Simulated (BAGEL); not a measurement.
**CH6FNSi (SMILES NC(F)[SiH3]), step by step**

Wanted: the energy (HF/def2-SVP), then the energy (NEVPT2(2,2)/def2-SVP), then the energy (CASPT2(2,2)/def2-SVP) of CH6FNSi. 

Program for the calculation: BAGEL 1.2.2.

## Step 1: Starting point

CH6FNSi: 10 atoms, total charge 0, spin state singlet. As SMILES, `NC(F)[SiH3]`. One bond was lengthened or shortened from a relaxed shape.

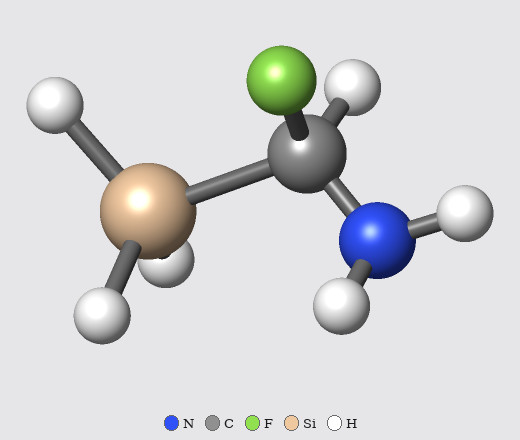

Viewed from a chosen angle; nitrogen blue, carbon grey, fluorine green, silicon light orange, hydrogen white.

## Step 2: The energy at HF/def2-SVP (density fitting with svp-jkfit) (run 1)

The input, hf.json:

```json
{ "bagel" : [

{
  "title" : "molecule",
  "basis" : "svp",
  "df_basis" : "svp-jkfit",
  "geometry" : [
    { "atom" : "N", "xyz" : [    -1.01023814,     1.91250299,    -1.15924493 ] },
    { "atom" : "C", "xyz" : [     0.86077025,     0.90423395,    -0.40685803 ] },
    { "atom" : "F", "xyz" : [     2.47516328,     0.07407726,    -2.39296019 ] },
    { "atom" : "Si", "xyz" : [     0.08220309,    -1.96569311,     1.62270782 ] },
    { "atom" : "H", "xyz" : [    -2.15408936,     0.75221115,    -2.15437471 ] },
    { "atom" : "H", "xyz" : [    -0.67821326,     3.51366794,    -2.14757170 ] },
    { "atom" : "H", "xyz" : [     1.98591318,     2.27938765,     0.65271140 ] },
    { "atom" : "H", "xyz" : [    -1.78068893,    -3.53775628,     0.22223179 ] },
    { "atom" : "H", "xyz" : [    -1.04142807,    -1.11267074,     4.04854925 ] },
    { "atom" : "H", "xyz" : [     2.40788903,    -3.45045093,     2.11857196 ] }
  ]
},

{ "title" : "hf" },

{ "title" : "print", "file" : "orbitals.molden", "orbitals" : true }

]}
```

Command:

```bash
$ BAGEL_NUM_THREADS=1 BAGEL hf.json > hf.out
```

What it wrote:

```text
* using 1 threads per process

  ===============================================================
  ===============================================================

  *** Geometry ***

  { "atom" : "N", "xyz" : [     -1.010238,      1.912503,     -1.159245 ] },
  { "atom" : "C", "xyz" : [      0.860770,      0.904234,     -0.406858 ] },
  { "atom" : "F", "xyz" : [      2.475163,      0.074077,     -2.392960 ] },
  { "atom" : "Si", "xyz" : [      0.082203,     -1.965693,      1.622708 ] },
  { "atom" : "H", "xyz" : [     -2.154089,      0.752211,     -2.154375 ] },
  { "atom" : "H", "xyz" : [     -0.678213,      3.513668,     -2.147572 ] },
  { "atom" : "H", "xyz" : [      1.985913,      2.279388,      0.652711 ] },
  { "atom" : "H", "xyz" : [     -1.780689,     -3.537756,      0.222232 ] },
  { "atom" : "H", "xyz" : [     -1.041428,     -1.112671,      4.048549 ] },
  { "atom" : "H", "xyz" : [      2.407889,     -3.450451,      2.118572 ] },

  Number of auxiliary basis functions:      465

  Since a DF basis is specified, we compute 2- and 3-index integrals:
    o Being stored without compression. Storage requirement is 0.030 GB

  Number of basis functions:       90
  Number of electrons      :       42

    * METHOD: MOLECULE                             0.19

  *** RHF ***

  === Nuclear Repulsion ===
   180.4105920599

      * DIIS with orbital gradients will be used.

  === RHF iteration (svp) ===
      0       -483.67428171          0.01671561           0.06
      1       -483.82484726          0.00864592           0.05
      2       -483.86686809          0.00147154           0.06
      3       -483.86869207          0.00053636           0.05
      4       -483.86884338          0.00010596           0.05
      5       -483.86885704          0.00002823           0.06
      6       -483.86885808          0.00000620           0.06
      7       -483.86885813          0.00000144           0.06
      8       -483.86885814          0.00000043           0.06
      9       -483.86885814          0.00000014           0.06
     10       -483.86885814          0.00000004           0.06
     11       -483.86885814          0.00000001           0.05
     12       -483.86885814          0.00000001           0.05
    * SCF iteration converged.

    * Permanent dipole moment:
           (    0.603827,    -0.463412,    -0.091489) a.u.

    * METHOD: HF                                   0.87

    * METHOD: PRINT                                0.01

  ===============================================================
```

It took 1.2 s on 1 thread of Arm Neoverse V2, shared host; peak memory 0.12 GiB.

## Step 3: The energy at NEVPT2(2,2)/def2-SVP (density fitting with svp-jkfit) (run 2)

The input, nevpt2.json:

```json
{ "bagel" : [

{
  "title" : "molecule",
  "basis" : "svp",
  "df_basis" : "svp-jkfit",
  "geometry" : [
    { "atom" : "N", "xyz" : [ -1.01023814,  1.91250299, -1.15924493 ] },
    { "atom" : "C", "xyz" : [  0.86077025,  0.90423395, -0.40685803 ] },
    { "atom" : "F", "xyz" : [  2.47516328,  0.07407726, -2.39296019 ] },
    { "atom" : "Si", "xyz" : [  0.08220309, -1.96569311,  1.62270782 ] },
    { "atom" : "H", "xyz" : [ -2.15408936,  0.75221115, -2.15437471 ] },
    { "atom" : "H", "xyz" : [ -0.67821326,  3.51366794, -2.14757170 ] },
    { "atom" : "H", "xyz" : [  1.98591318,  2.27938765,  0.65271140 ] },
    { "atom" : "H", "xyz" : [ -1.78068893, -3.53775628,  0.22223179 ] },
    { "atom" : "H", "xyz" : [ -1.04142807, -1.11267074,  4.04854925 ] },
    { "atom" : "H", "xyz" : [  2.40788903, -3.45045093,  2.11857196 ] }
  ]
},
{
  "title" : "hf"
},
{
  "title" : "nevpt2",
  "nstate" : 1,
  "nact" : 2,
  "nclosed" : 20,
  "active" : [10, 41],
  "maxiter" : 200,
  "natocc" : "true",
  "ncore" : 8
},
{
  "title" : "print",
  "file" : "orbitals.molden",
  "orbitals" : "true"
}

]}
```

Command:

```bash
$ BAGEL_NUM_THREADS=1 BAGEL nevpt2.json > nevpt2.out
```

What it wrote:

```text
* using 1 threads per process

  ===============================================================
  ===============================================================

  *** Geometry ***

  { "atom" : "N", "xyz" : [     -1.010238,      1.912503,     -1.159245 ] },
  { "atom" : "C", "xyz" : [      0.860770,      0.904234,     -0.406858 ] },
  { "atom" : "F", "xyz" : [      2.475163,      0.074077,     -2.392960 ] },
[... 6 lines of this table left out ...]
  { "atom" : "H", "xyz" : [      2.407889,     -3.450451,      2.118572 ] },

  Number of auxiliary basis functions:      465

  Since a DF basis is specified, we compute 2- and 3-index integrals:
    o Being stored without compression. Storage requirement is 0.030 GB

  Number of basis functions:       90
  Number of electrons      :       42

    * METHOD: MOLECULE                             0.19

  *** RHF ***

  === Nuclear Repulsion ===
   180.4105920599

      * DIIS with orbital gradients will be used.

  === RHF iteration (svp) ===
      0       -483.67428171          0.01671561           0.05
      1       -483.82484726          0.00864592           0.05
      2       -483.86686809          0.00147154           0.05
[... 9 lines of this table left out ...]
     12       -483.86885814          0.00000001           0.05
    * SCF iteration converged.

    * Permanent dipole moment:
           (    0.603827,    -0.463412,    -0.091489) a.u.

    * METHOD: HF                                   0.80

    * freezing 8 orbitals
  ---------------------------
      CASSCF calculation
  ---------------------------

    ==== Active orbitals : =====
         Orbital 10
         Orbital 41
    ============================

    * nstate   :      1
    * nclosed  :     20
    * nact     :      2
    * nvirt    :     68
  === CASSCF iteration (svp) ===

    * Using the second-order algorithm

      0  0      -483.86891443     1.26e-05      0.02

      1  0      -483.86897975     1.73e-05      0.24
[... 27 lines of this table left out ...]
     15  0      -483.88639852     5.07e-09      0.28

    * Second-order optimization converged. *

     guess   0:   closed 1.                   open ..

  === FCI iteration ===

      0  0      -483.86865832     9.48e-02      0.00
      1  0      -483.88639246     1.34e-03      0.00
      2  0 *    -483.88639852     6.74e-16      0.00

     * ci vector, state   0, <S^2> = 0.0000
       2.     0.9956492385
       .2    -0.0931804372

  === DF-NEVPT2 calculation ===

    * 3-index integral transformation done
    * assembly done

      NEVPT2 correlation energy:   -0.5774534348      0.19

          (+0)     -0.5087527739
          (+0)'    -0.0239231539
          (+1)     -0.0051319111
          (+1)'    -0.0000000000
          (+2)     -0.0002623443
          (-1)     -0.0309437324
          (-1)'     0.0000000000
          (-2)     -0.0084395190

      NEVPT2 total energy:       -484.4638519550

    * METHOD: NEVPT2                               5.37

    * METHOD: PRINT                                0.01

  ===============================================================
```

Wall time 6.6 s (1 thread of Arm Neoverse V2, shared host); peak memory 0.14 GiB.

## Step 4: A single-point energy at CASPT2(2,2)/def2-SVP (density fitting with svp-jkfit) (run 3)

The input, input.json:

```json
{ "bagel": [

{
  "title": "molecule",
  "basis": "svp",
  "df_basis": "svp-jkfit",
  "geometry": [
    { "atom": "N", "xyz": [    -1.01023814,     1.91250299,    -1.15924493 ] },
    { "atom": "C", "xyz": [     0.86077025,     0.90423395,    -0.40685803 ] },
    { "atom": "F", "xyz": [     2.47516328,     0.07407726,    -2.39296019 ] },
    { "atom": "Si", "xyz": [     0.08220309,    -1.96569311,     1.62270782 ] },
    { "atom": "H", "xyz": [    -2.15408936,     0.75221115,    -2.15437471 ] },
    { "atom": "H", "xyz": [    -0.67821326,     3.51366794,    -2.14757170 ] },
    { "atom": "H", "xyz": [     1.98591318,     2.27938765,     0.65271140 ] },
    { "atom": "H", "xyz": [    -1.78068893,    -3.53775628,     0.22223179 ] },
    { "atom": "H", "xyz": [    -1.04142807,    -1.11267074,     4.04854925 ] },
    { "atom": "H", "xyz": [     2.40788903,    -3.45045093,     2.11857196 ] }
  ]
},

{ "title": "hf" },

{ "title": "casscf", "nstate": 1, "nact": 2, "nclosed": 20, "active": [10, 41], "maxiter": 200, "natocc": true },

{ "title": "print", "file": "orbitals.molden", "orbitals": true },

{ "title": "smith", "method": "caspt2", "ms": true, "xms": true, "sssr": true, "shift": 0.2, "shift_imag": true, "ncore": 8 }

]}
```

Command:

```bash
$ BAGEL_NUM_THREADS=1 BAGEL input.json > input.out
```

What it wrote:

```text
* using 1 threads per process

  ===============================================================
  ===============================================================

  *** Geometry ***

  { "atom" : "N", "xyz" : [     -1.010238,      1.912503,     -1.159245 ] },
  { "atom" : "C", "xyz" : [      0.860770,      0.904234,     -0.406858 ] },
  { "atom" : "F", "xyz" : [      2.475163,      0.074077,     -2.392960 ] },
[... 6 lines of this table left out ...]
  { "atom" : "H", "xyz" : [      2.407889,     -3.450451,      2.118572 ] },

  Number of auxiliary basis functions:      465

  Since a DF basis is specified, we compute 2- and 3-index integrals:
    o Being stored without compression. Storage requirement is 0.030 GB

  Number of basis functions:       90
  Number of electrons      :       42

    * METHOD: MOLECULE                             0.19

  *** RHF ***

  === Nuclear Repulsion ===
   180.4105920599

      * DIIS with orbital gradients will be used.

[... 6 lines left out ...]
    * SCF iteration converged.
[... 1 line left out ...]
    * Permanent dipole moment:
[... 27 lines left out ...]
    * Second-order optimization converged. *
[... 9 lines left out ...]
     * ci vector, state   0, <S^2> = 0.0000
[... 16 lines left out ...]
    * Zeroth order energy : state  0       -1.4838423675
[... 4 lines left out ...]
       #      aibj      arbs      arbi      airj      risj      airs      arst      rist         Etot      error   time
[... 2 lines left out ...]
       0  -0.50808  -0.00993  -0.03166  -0.00561  -0.00036  -0.02077  -0.00000  -0.00000   -0.5764188  0.0020323   0.10
       1  -0.50846  -0.01001  -0.03185  -0.00578  -0.00040  -0.02144  -0.00000  -0.00000   -0.5779456  0.0003660   0.08
       2  -0.50850  -0.01002  -0.03183  -0.00579  -0.00040  -0.02147  -0.00000  -0.00000   -0.5780139  0.0000806   0.09
       3  -0.50850  -0.01002  -0.03183  -0.00578  -0.00041  -0.02148  -0.00000  -0.00000   -0.5780165  0.0000199   0.09
       4  -0.50850  -0.01002  -0.03183  -0.00578  -0.00041  -0.02148  -0.00000  -0.00000   -0.5780166  0.0000055   0.09
       5  -0.50850  -0.01002  -0.03183  -0.00578  -0.00041  -0.02148  -0.00000  -0.00000   -0.5780167  0.0000013   0.09
       6  -0.50850  -0.01002  -0.03183  -0.00578  -0.00041  -0.02148   0.00000   0.00000   -0.5780167  0.0000003   0.10

      ------------------------------------------------------------------------------------------------------------------

    * CASPT2 energy : state  0     -484.4666928913
        w/o shift correction       -484.4644151794
        reference weight              0.8581306336

    * METHOD: SMITH                                0.87

  ===============================================================
```

It took 7.2 s on 1 thread of Arm Neoverse V2, shared host; peak memory 0.25 GiB.

## Step 5: Outcome

```
                                 quantity          value
         run 1, HF/def2-SVP: total energy  -483.86886 Eh
        run 1, HF/def2-SVP: dipole moment         1.95 D
          run 1, HF/def2-SVP: HOMO energy      -11.29 eV
          run 1, HF/def2-SVP: LUMO energy        4.29 eV
        run 1, HF/def2-SVP: HOMO–LUMO gap       15.57 eV
run 2, NEVPT2(2,2)/def2-SVP: total energy  -484.46385 Eh
run 3, CASPT2(2,2)/def2-SVP: total energy  -484.46669 Eh
```
